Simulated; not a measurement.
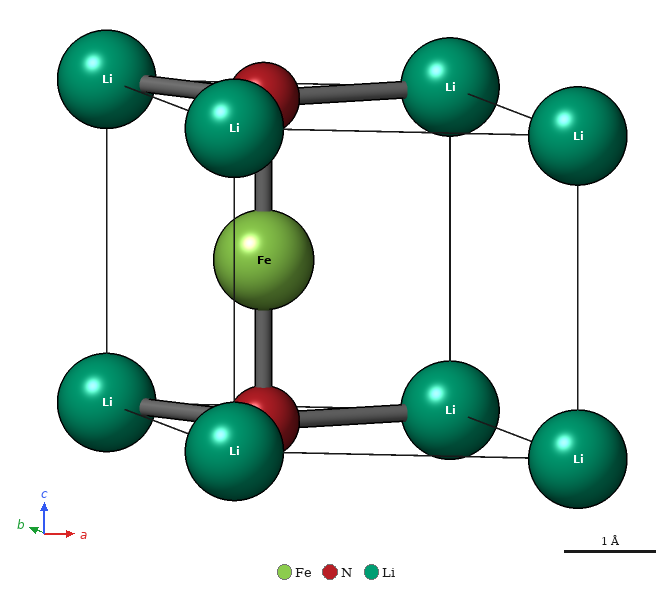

A ball-and-stick rendering, viewed slightly off an axis. The wireframe shows the conventional unit cell. Cell: a = 3.85 Å, b = 3.85 Å, c = 3.62 Å, α = 90.00°, β = 90.00°, γ = 120.00°.

The structure is a generated cell, made by putting these elements into a known structure type (the compound may or may not exist in this form); no relaxation was done. It went into a calculation with the program.

### In words:

The formula is LiFeN. Space group P-6m2 (No. 187), lattice primitive hexagonal. There are 3 atoms in the cell: 1 Li, 1 Fe, 1 N. Each Fe atom is coordinated by two N in a linear arrangement at about 1.8 Å. N bonds to three Li and two Fe in a distorted trigonal bipyramidal arrangement (about 2.2 Å to Li, 1.8 Å to Fe). Each Li atom is coordinated by three N in a trigonal planar arrangement at about 2.2 Å. With all bonds counted the structure is a three-dimensional framework. Leaving out the bonds to Li, what remains is FeN chains along [001].

Computational set-up: DFT, PAW plane waves, PBEsol, spin-orbit, cutoff 420 eV, k-points about 0.35 Å⁻¹ apart, Fermi-Dirac smearing of 0.1 eV, spinor wavefunctions.

### Which atoms carry magnetic moments in this run, and how do they order?

The state reached is ferromagnetic. Sizes: Fe 2.2 μB; net moment 4.8 μB in the run's cell of 6 atoms.

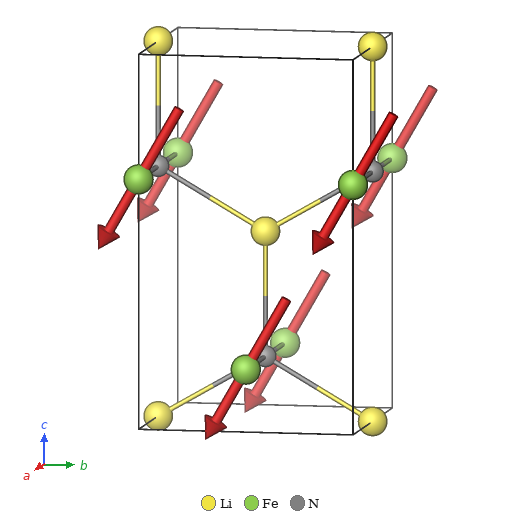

Site moments above 0.25 μB as arrows, small induced ones on non-metal atoms left out (red along the largest or up, blue against, purple across). The run's cell of 6 atoms is drawn in a reduced setting, so axes and origin can differ from the first picture.

### Predict the gap.

A metal: bands cross the Fermi level.

### What does a Bader analysis give?

Li +0.87 e; Fe +0.53 e; N -1.40 e.

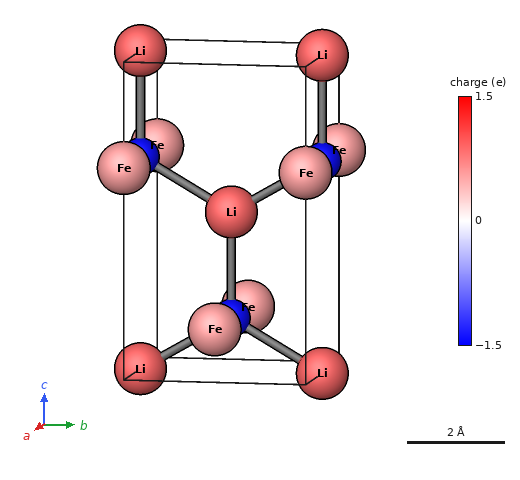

The atoms coloured by those charges. The run's cell of 6 atoms is drawn in a reduced setting, so axes and origin can differ from the first picture.

### Do the forces and the stress vanish for this geometry?

No. All forces vanish to within 0.01 eV/Å. The pressure is -12.3 GPa, so the cell would contract. The stress isn't hydrostatic: its largest component is 21.9 GPa.

The run behind this (6 atoms in its input) took 3.1 min on 2 threads (processor not recorded). The program was a development build.
